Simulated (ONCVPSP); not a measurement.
# Ta: pseudopotential generation

System: tantalum (Ta, Z = 73), core [Kr] 4d10 4f14, reference valence 5s2 5p6 5d3 6s1.75 (an ion of charge +0.25), valence charge 13.
Method: ONCV potential, PBE, scalar-relativistic, made with ONCVPSP 4.0.1.

**Input file**
```
# ATOM AND REFERENCE CONFIGURATION
# atsym  z   nc   nv     iexc    psfile
  Ta 73.00   10    4        4      upf
#
#   n    l    f
    1    0    2.00
    2    0    2.00
    2    1    6.00
    3    0    2.00
    3    1    6.00
    3    2   10.00
    4    0    2.00
    4    1    6.00
    4    2   10.00
    4    3   14.00
    5    0    2.00
    5    1    6.00
    5    2    3.00
    6    0    1.75
#
# PSEUDOPOTENTIAL AND OPTIMIZATION
# lmax
    2
#
#   l,   rc,      ep,       ncon, nbas, qcut
    0    2.00    0.00    3    6    7.10
    1    1.35    0.00    4    8    5.40
    2    2.40    0.00    5   10    7.90
#
# LOCAL POTENTIAL
# lloc, lpopt,  rc(5),   dvloc0
    4    4    1.25    0.00
#
# VANDERBILT-KLEINMAN-BYLANDER PROJECTORs
# l, nproj, debl
    0    2    2.50
    1    3    0.90
    2    2    3.60
#
# MODEL CORE CHARGE
# icmod, fcfact, rcfact
    0    0.00    0.00
#
# LOG DERIVATIVE ANALYSIS
# epsh1, epsh2, depsh
   -4.00    5.00    0.02
#
# OUTPUT GRID
# rlmax, drl
    6.00    0.01
#
# TEST CONFIGURATIONS
# ncnf
    4
# nvcnf
#   n    l    f
    4
    5    0    2.00
    5    1    6.00
    5    2    3.00
    6    0    2.00
#
    4
    5    0    2.00
    5    1    6.00
    5    2    3.00
    6    0    1.00
#
    4
    5    0    2.00
    5    1    6.00
    5    2    3.00
    6    0    0.00
#
    4
    5    0    2.00
    5    1    6.00
    5    2    1.00
    6    0    0.00
#
```

Run as:
```bash
oncvpsp.x < Ta.dat > Ta.out
```

**The program's output (extracts)**
```
ONCVPSP  (Optimized Norm-Conservinng Vanderbilt PSeudopotential)
scalar-relativistic version 4.0.1

#   n    l    f        energy (Ha)
    1    0    2.00    -2.4759425E+03
    2    0    2.00    -4.2543915E+02
    2    1    6.00    -3.7279991E+02
    3    0    2.00    -9.7508654E+01
    3    1    6.00    -8.1854833E+01
    3    2   10.00    -6.3602055E+01
    4    0    2.00    -1.9929667E+01
    4    1    6.00    -1.4795693E+01
    4    2   10.00    -8.2270986E+00
    4    3   14.00    -9.6948857E-01
    5    0    2.00    -2.7444730E+00
    5    1    6.00    -1.5098373E+00
    5    2    3.00    -1.9158574E-01
    6    0    1.75    -2.5417466E-01

Reference configufation results
  iterations    29
  all-electron total energy (Ha)   -1.56045024D+04

Begin loop to  construct optimized pseudo wave functions
and semi-local pseudopoentials for all angular momenta

Calculating optimized projector #   1

 for l=   0

    Fraction of norm inside rc  0.980244
    Optimizing pswf for qcut=   7.11 a_B^-1,  ecut=  25.26 Ha
    Residual kinetic energy error=  1.45D-07 Ha

    Energy error per electron        Cutoff
         Ha          eV             Ha
         0.01000     0.27211       10.43
         0.00100     0.02721       15.14
         0.00010     0.00272       18.42
         0.00001     0.00027       21.08

Calculating optimized projector #   2

 for l=   0

    Fraction of norm inside rc  0.107557
    Optimizing pswf for qcut=   7.11 a_B^-1,  ecut=  25.26 Ha
    Residual kinetic energy error=  1.07D-07 Ha

    Energy error per electron        Cutoff
         Ha          eV             Ha
         0.01000     0.27211        5.51
         0.00100     0.02721       13.91
         0.00010     0.00272       17.96
         0.00001     0.00027       20.88

WARNING wellstate: negative energy specified for n= 6 l=  1
WARNING scattering state with energy  0.25000000
WARNING will be used for the first projector

   Wellstate for l =  1  n =  6
     eigenvalue =   0.2500
     asymptotic potential =   0.7500
     half-point radius =  3.4410

   Wellstate for l =  1  n =  7
     eigenvalue =   1.1500
     asymptotic potential =   1.6500
     half-point radius =  4.2107

Calculating optimized projector #   1

 for l=   1

    Fraction of norm inside rc  0.604512
    Optimizing pswf for qcut=   5.40 a_B^-1,  ecut=  14.57 Ha
    Residual kinetic energy error=  1.08D-02 Ha

    Energy error per electron        Cutoff
         Ha          eV             Ha
         0.01000     0.27211       15.20
         0.00100     0.02721       93.33
         0.00010     0.00272      114.20
         0.00001     0.00027      151.61

Calculating optimized projector #   2

 for l=   1

    Fraction of norm inside rc  0.080916
    Optimizing pswf for qcut=   5.40 a_B^-1,  ecut=  14.57 Ha
    Residual kinetic energy error=  3.34D-03 Ha

    Energy error per electron        Cutoff
         Ha          eV             Ha
         0.01000     0.27211        7.44
         0.00100     0.02721       20.61
         0.00010     0.00272       71.62
         0.00001     0.00027      144.99

Calculating optimized projector #   3

 for l=   1

    Fraction of norm inside rc  0.052029
    Optimizing pswf for qcut=   5.40 a_B^-1,  ecut=  14.57 Ha
    Residual kinetic energy error=  3.54D-03 Ha

    Energy error per electron        Cutoff
         Ha          eV             Ha
         0.01000     0.27211        7.65
         0.00100     0.02721       20.22
         0.00010     0.00272       60.15
         0.00001     0.00027      136.44

   Wellstate for l =  2  n =  8
     eigenvalue =   3.4084
     asymptotic potential =   3.9084
     half-point radius =  4.1884

Calculating optimized projector #   1

 for l=   2

    Fraction of norm inside rc  0.659000
    Optimizing pswf for qcut=   7.90 a_B^-1,  ecut=  31.22 Ha
    Residual kinetic energy error=  1.72D-09 Ha

    Energy error per electron        Cutoff
         Ha          eV             Ha
         0.01000     0.27211        9.81
         0.00100     0.02721       13.30
         0.00010     0.00272       16.24
         0.00001     0.00027       18.79

Calculating optimized projector #   2

 for l=   2

    Fraction of norm inside rc  0.177877
    Optimizing pswf for qcut=   7.90 a_B^-1,  ecut=  31.22 Ha
    Residual kinetic energy error=  2.99D-08 Ha

    Energy error per electron        Cutoff
         Ha          eV             Ha
         0.01000     0.27211       12.74
         0.00100     0.02721       16.10
         0.00010     0.00272       19.36
         0.00001     0.00027       23.22

Construct Vanderbilt / Kleinmman-Bylander projectors

B matrix Hermiticity error, ll=   0
   1   2    3.1106E-04

  Orthonormal projector coefficients  7.0682E+00  1.5052E+00

B matrix Hermiticity error, ll=   1
   1   2    2.4922E-04
   1   3   -3.3170E-04
   2   3    5.1095E-05

  Orthonormal projector coefficients -1.8270E+02  8.8523E+00  3.1569E+00

B matrix Hermiticity error, ll=   2
   1   2    2.0176E-04

  Orthonormal projector coefficients  3.0803E+00  5.6006E-01

Pseudoatom total energy  -58.061171

Diagnostic tests using Vanderbilt-Kleinman-Bylander pseudopotentials
  1 or more projectors used as specified by nproj input data

   l    rcore       rmatch      e in        delta e   norm test  slope test

   0   2.0035426   2.0643745  -2.7444730   0.0000019   1.0002042   1.0001866
   0   2.0035426   2.0643745  -0.2541747   0.0000034   1.0000348   1.0000139

   1   1.3580940   1.3993287  -1.5098373  -0.0000167   1.0001531   1.0001852
   1   1.3580940   1.3993287   0.2500000   0.0000031   1.0003890   1.0003890
   1   1.3580940   1.3993287   1.1500000   0.0000067   1.0004734   1.0004734

   2   2.4117705   2.4849971  -0.1915857   0.0000001   1.0000296   1.0000352
   2   2.4117705   2.4849971   3.4084143   0.0000197   1.0001565   1.0001565

 Testing for bound ghosts
   n   l    E NL Schr. Eq   E Basis Diag.   E Cutoff

   1   0       -2.744471       -2.744418     32.29
   2   0       -0.254171       -0.235495     32.29

       1                      -72.966281    214.00  WARNING - GHOST(-)
   2   1       -1.509854       -1.509243    214.00

   3   2       -0.191586       -0.190474     95.27

 Testing for highly-localized positive-energy ghosts
       l    <radius>/rc     E Basis Diag.   E Cutoff

Test configuration 0

   n   l     f        eae           eps        diff
   1   0  2.0000-2475.94245485
   2   0  2.0000 -425.43914673
   2   1  6.0000 -372.79991065
   3   0  2.0000  -97.50865426
   3   1  6.0000  -81.85483337
   3   2 10.0000  -63.60205540
   4   0  2.0000  -19.92966655
   4   1  6.0000  -14.79569295
   4   2 10.0000   -8.22709860
   4   3 14.0000   -0.96948857
   5   0  2.0000   -2.74447298   -2.74447108    1.90D-06
   5   1  6.0000   -1.50983732   -1.50985403   -1.67D-05
   5   2  3.0000   -0.19158574   -0.19158565    8.66D-08
   6   0  1.7500   -0.25417466   -0.25417128    3.38D-06

    Total energies and differences
      AE_ref= -1.56045024D+04  AE_tst= -1.56045024D+04  dif=  0.00D+00
      PS_ref= -5.80611712D+01  PS_tst= -5.80611712D+01  dif= -2.13D-13
      PSP excitation error=  2.13D-13

Test configuration 1

   n   l     f        eae           eps        diff
   1   0  2.0000-2475.88045401
   2   0  2.0000 -425.37754144
   2   1  6.0000 -372.73829328
   3   0  2.0000  -97.44699169
   3   1  6.0000  -81.79317025
   3   2 10.0000  -63.54042099
   4   0  2.0000  -19.86799041
   4   1  6.0000  -14.73402809
   4   2 10.0000   -8.16546463
   4   3 14.0000   -0.90786717
   5   0  2.0000   -2.68280139   -2.68263837    1.63D-04
   5   1  6.0000   -1.44789044   -1.44786075    2.97D-05
   5   2  3.0000   -0.13196212   -0.13197846   -1.63D-05
   6   0  2.0000   -0.20000968   -0.20001691   -7.23D-06

    Total energies and differences
      AE_ref= -1.56045024D+04  AE_tst= -1.56045591D+04  dif= -5.67D-02
      PS_ref= -5.80611712D+01  PS_tst= -5.81179039D+01  dif= -5.67D-02
      PSP excitation error=  2.37D-05

Test configuration 2

   n   l     f        eae           eps        diff
   1   0  2.0000-2476.14704793
   2   0  2.0000 -425.64233993
   2   1  6.0000 -373.00315223
   3   0  2.0000  -97.71189400
   3   1  6.0000  -82.05807631
   3   2 10.0000  -63.80521892
   4   0  2.0000  -20.13295369
   4   1  6.0000  -14.99895064
   4   2 10.0000   -8.43025950
   4   3 14.0000   -1.17255225
   5   0  2.0000   -2.94752401   -2.94826967   -7.46D-04
   5   1  6.0000   -1.71333955   -1.71361380   -2.74D-04
   5   2  3.0000   -0.38537274   -0.38527682    9.59D-05
   6   0  1.0000   -0.42703163   -0.42690975    1.22D-04

    Total energies and differences
      AE_ref= -1.56045024D+04  AE_tst= -1.56042480D+04  dif=  2.54D-01
      PS_ref= -5.80611712D+01  PS_tst= -5.78066421D+01  dif=  2.55D-01
      PSP excitation error= -5.34D-05

Test configuration 3

   n   l     f        eae           eps        diff
   1   0  2.0000-2476.45735862
   2   0  2.0000 -425.95023915
   2   1  6.0000 -373.31114770
   3   0  2.0000  -98.01950689
   3   1  6.0000  -82.36569763
   3   2 10.0000  -64.11275572
   4   0  2.0000  -20.44065925
   4   1  6.0000  -15.30663254
   4   2 10.0000   -8.73780818
   4   3 14.0000   -1.47981005
   5   0  2.0000   -3.25430359   -3.25670042   -2.40D-03
   5   1  6.0000   -2.01955083   -2.02044432   -8.93D-04
   5   2  3.0000   -0.67295661   -0.67251122    4.45D-04

    Total energies and differences
      AE_ref= -1.56045024D+04  AE_tst= -1.56036977D+04  dif=  8.05D-01
      PS_ref= -5.80611712D+01  PS_tst= -5.72566006D+01  dif=  8.05D-01
      PSP excitation error=  1.30D-04

Test configuration 4

   n   l     f        eae           eps        diff
   1   0  2.0000-2477.44615378
   2   0  2.0000 -426.94288454
   2   1  6.0000 -374.30399550
   3   0  2.0000  -99.00357650
   3   1  6.0000  -83.34982571
   3   2 10.0000  -65.09829891
   4   0  2.0000  -21.42385442
   4   1  6.0000  -16.29033841
   4   2 10.0000   -9.72224720
   4   3 14.0000   -2.46129969
   5   0  2.0000   -4.22289480   -4.23611589   -1.32D-02
   5   1  6.0000   -2.96293630   -2.97114441   -8.21D-03
   5   2  1.0000   -1.51219384   -1.51414638   -1.95D-03

    Total energies and differences
      AE_ref= -1.56045024D+04  AE_tst= -1.56015425D+04  dif=  2.96D+00
      PS_ref= -5.80611712D+01  PS_tst= -5.51001243D+01  dif=  2.96D+00
      PSP excitation error= -1.14D-03
```

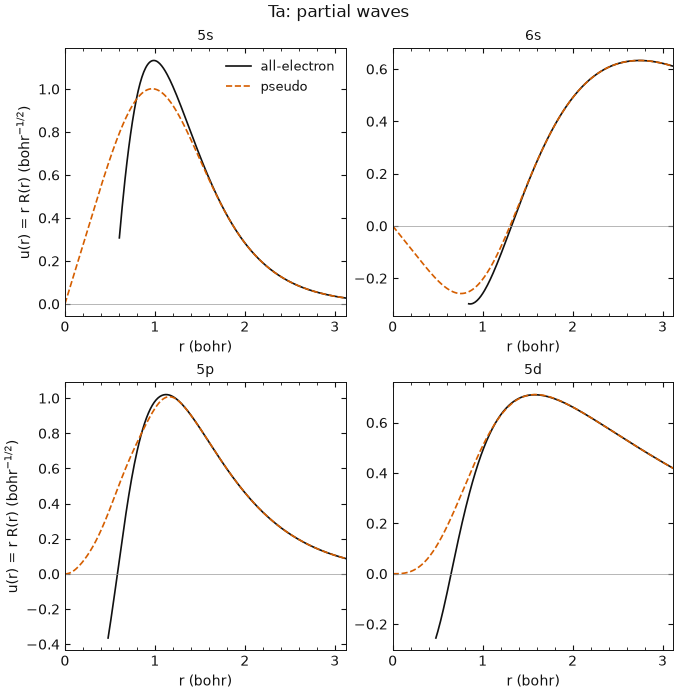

*Pseudo-waves (dashed) against the all-electron radial functions (solid). The innermost oscillations of some all-electron curves aren't drawn. Reference configuration 5s2 5p6 5d3 6s1.75.*

- Matching radii: 5s at 2.00 bohr; 6s at 2.00 bohr; 5p at 1.35 bohr; 5d at 2.40 bohr. The curves merge smoothly, so the plot gives these only roughly.
- Nodes of the pseudo-waves: 5s has no node; 6s has a node at about 1.3 bohr; 5p has no node; 5d has no node. A node in 6s is expected, since a lower shell of the same l is also in the valence and the two must stay orthogonal.
- Cutoffs needed: 93 Ha (loose) and 114 Ha (tight), as the cutoffs at which the residual kinetic energy of the hardest occupied pseudo-wave falls to 1 and 0.1 mHa per electron. The potential isn't sound: its ghost test gives GHOST(-) flagged for p at -1985.5 eV; no localised positive-energy state flagged.

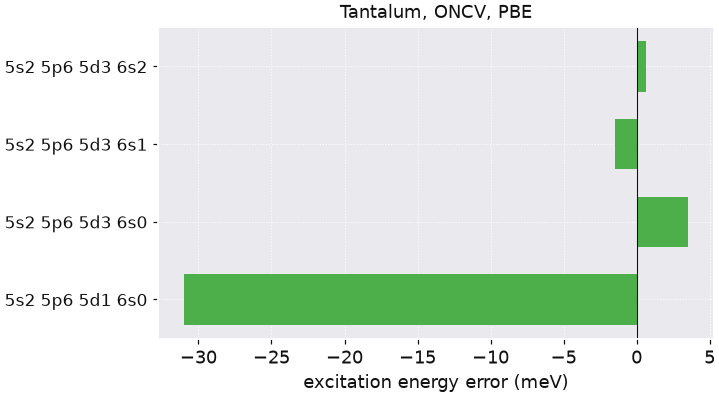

*Errors, all-electron minus pseudo, of the energies of valence configurations relative to the unpolarised reference 5s2 5p6 5d3 6s1.75.*

- Worst configuration: 5s2 5p6 5d1 6s0 (charge +4): the error is -31 meV on an all-electron energy of +80.54 eV relative to the reference, or 0.039 %.
- Configurations within 10 meV and within 50 meV: 3 and 4 of 4.
- Errors in meV: 5s2 5p6 5d3 6s2: +0.6; 5s2 5p6 5d3 6s1: -1.5; 5s2 5p6 5d3 6s0: +3.5; 5s2 5p6 5d1 6s0: -31.

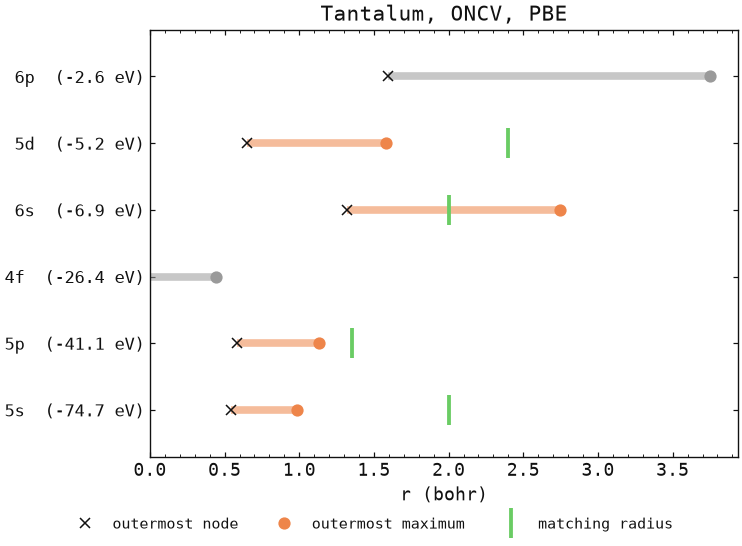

*Outer shells of the all-electron reference atom: each bar runs from the outermost node (or the nucleus) to the outermost maximum of u(r); the tick is the radius chosen for the pseudo-wave. Shells without a tick have no pseudo-wave of their own. Levels, nodes and maxima are from ld1.x, scalar-relativistic.*

- Radii against the shells: 5s: 2.00 bohr, outside the maximum; 5p: 1.35 bohr, outside the maximum; 6s: 2.00 bohr, between node and maximum; 5d: 2.40 bohr, outside the maximum.

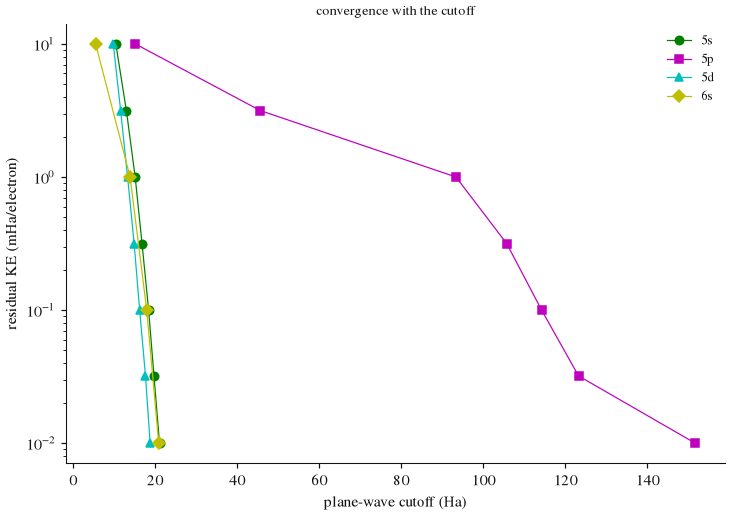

*Residual kinetic energy of the pseudo-waves (the first of each channel, and further valence shells) beyond the plane-wave cutoff, as the generator prints it.*

- Cutoffs for the occupied states: 93 Ha for 1 mHa and 114 Ha for 0.1 mHa per electron. The first is set by 5p.
- Hardest wave at 1 mHa per electron: 5p, with rc = 1.35 bohr and qcut = 5.4 1/bohr. The optimisation minimises, but can't always remove, the kinetic energy above qcut²/2 = 14.6 Ha, and a larger rc would as a rule soften the wave at some cost in transferability.
- Cutoffs for 1 mHa per electron: 5p: 93 Ha; 5s: 15 Ha; 6s: 14 Ha; 5d: 13 Ha.

**Summary**

- outcome: generated, with a ghost state
- cutoffs needed: 93 Ha and 114 Ha (the cutoffs at which the residual kinetic energy of the hardest occupied pseudo-wave falls to 1 and 0.1 mHa per electron)
- ghost test: GHOST(-) flagged for p at -1985.5 eV; no localised positive-energy state flagged
- largest excitation error: -31 meV (all-electron minus pseudo) for 5s2 5p6 5d1 6s0, out of 4 test configurations
- range over which the phases arctan(r R′/R) at the test radius agree within 0.05 rad (a looser test near the poles than one of phase shifts): s: up to about 4.6 Ha; p: over the whole range computed; d: over the whole range computed; f: not judged, local potential alone
- hardware: 1 CPU thread, shared host
- wall time: 4.8 s

**Notes**

The potential has a bound ghost state, so it can't be used as it stands. Warnings of the program, in the generation or the tests: wellstate: negative energy specified for n= 6 l= 1.
